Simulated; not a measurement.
**ThS (PtS type): a single-point run**

The task is a single-point run on ThS (PtS type). The structure is shown as the input types it.

Computed with an electronic-structure code (DFT PBEsol, scalar-relativistic, plane waves, PAW, unless a step's input says otherwise).

### Step 1. The structure to begin with

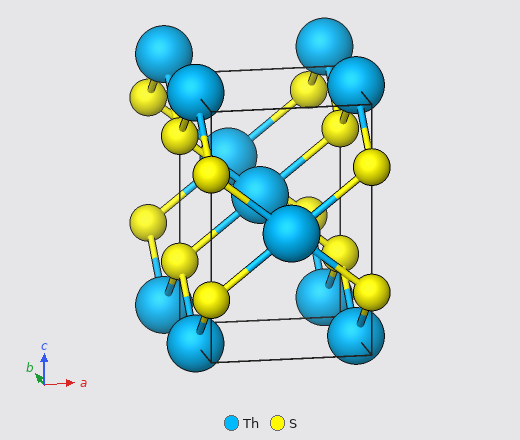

Start, viewed slightly off an axis; thorium blue, sulfur yellow. 1×2×1 cells are drawn. Atoms on the faces are drawn again on the opposite ones.

As a file:

```cif
data_structure
_symmetry_space_group_name_H-M 'P 1'
_symmetry_Int_Tables_number 1
_cell_length_a 4.2772
_cell_length_b 4.2772
_cell_length_c 6.7581
_cell_angle_alpha 90.000
_cell_angle_beta 90.000
_cell_angle_gamma 90.000
_cell_volume 123.64
loop_
_atom_site_label
_atom_site_type_symbol
_atom_site_fract_x
_atom_site_fract_y
_atom_site_fract_z
_atom_site_occupancy
Th1 Th 0.00000 0.50000 0.00000 1
Th2 Th 0.50000 0.00000 0.50000 1
S1 S 0.00000 0.00000 0.25000 1
S2 S 0.00000 0.00000 0.75000 1
```

### Step 2. Running it

Contents of input.yaml:

```yaml
crystal:
  lattice:
    - [4.2772452871, 0.0, 0.0]
    - [0.0, 4.2772452871, 0.0]
    - [0.0, 0.0, 6.7580578071]
  atoms:
    - { symbol: Th, position: [0.0, 0.5, 0.0] }
    - { symbol: Th, position: [0.5, 0.0, 0.5] }
    - { symbol: S, position: [0.0, 0.0, 0.25] }
    - { symbol: S, position: [0.0, 0.0, 0.75] }
basis:
  ecutwfc: 420
  ecutrho_ratio: 2
kpoints:
  mp_grid: { grid: [8, 8, 6] }
hamiltonian:
  xc: pbesol
scf:
  occupations: { method: gaussian, width: 0.05 }
  max_iter: 75
output:
  forces: true
  stress: true
```

The run is started by

```console
$ dft run input.yaml --threads 4 --pin off --max-ram 4096MiB --backend cpu --events-out ev --progress --plain --runs-dir out
```

What happens when this is run?

The run converged and reported no error, with warnings (cutoff below recommended). Its log warns: «basis.ecutrho_ratio = 2 (ecutrho = 840 eV) is below the records' recommended 1680 eV»

In the input, basis.ecutrho_ratio is 2. The risk with such a value is known (density grid too coarse). It still converged here, which does not make the setting sound.

The test: set basis.ecutrho_ratio to 4.

The run behind this (4 atoms in its input) needed 3.6 s of wall time on 4 threads (processor not recorded). The program was a development build.
